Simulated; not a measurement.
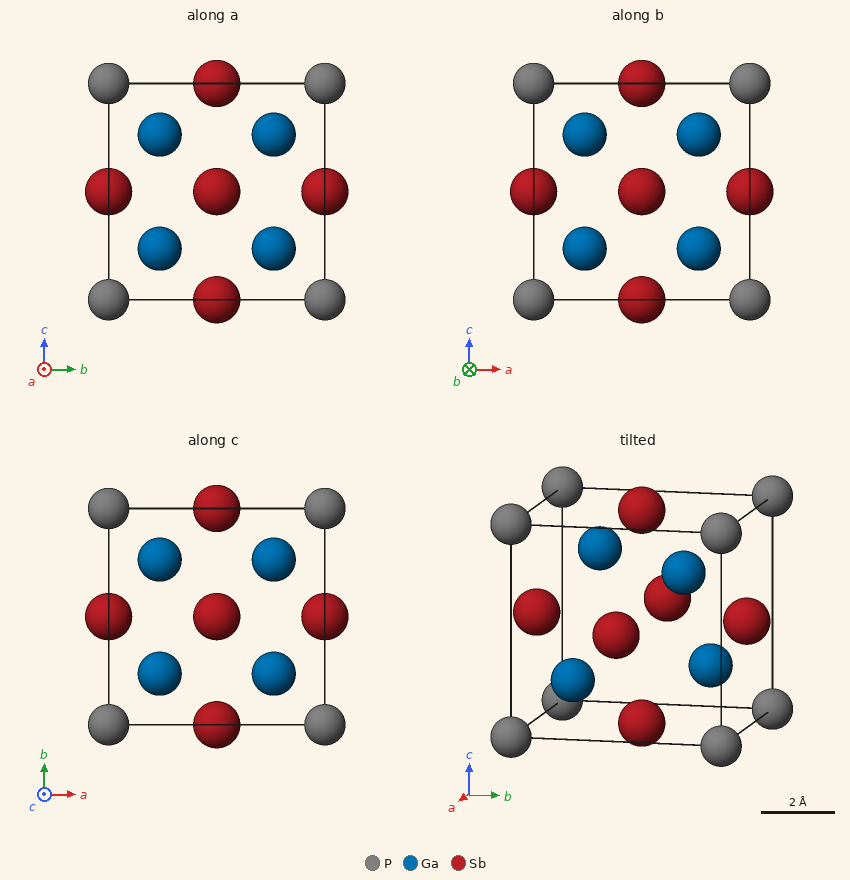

Structure drawing (spheres-only), viewed along the a axis, along the b axis, along the c axis and slightly off an axis. Thin lines show the conventional unit cell, with boundary atoms drawn in all their periodic places.

Lattice parameters: a = 5.9613 Å, b = 5.9613 Å, c = 5.9613 Å, α = 90.000°, β = 90.000°, γ = 90.000°.

**Write down what is shown as a CIF with its space group and independent sites, with free fractional coordinates to two decimals.**

```cif
data_structure
_symmetry_space_group_name_H-M 'P -4 3 m'
_symmetry_Int_Tables_number 215
_cell_length_a 5.9613
_cell_length_b 5.9613
_cell_length_c 5.9613
_cell_angle_alpha 90.000
_cell_angle_beta 90.000
_cell_angle_gamma 90.000
_cell_volume 211.85
loop_
_atom_site_label
_atom_site_type_symbol
_atom_site_symmetry_multiplicity
_atom_site_Wyckoff_symbol
_atom_site_fract_x
_atom_site_fract_y
_atom_site_fract_z
_atom_site_occupancy
P1 P 1 a 0.00 0.00 0.00 1
Ga1 Ga 4 e 0.76 0.76 0.76 1
Sb1 Sb 3 c 0.50 0.50 0.00 1
```

The model was built from a structure type filled with these elements by a generator (whether the compound takes this form wasn't checked). Earlier steps of the study, as a rule a relaxation of our own, may have changed the cell and positions, so they can lie some per cent off the listed ones. A calculation with the program used it as input.
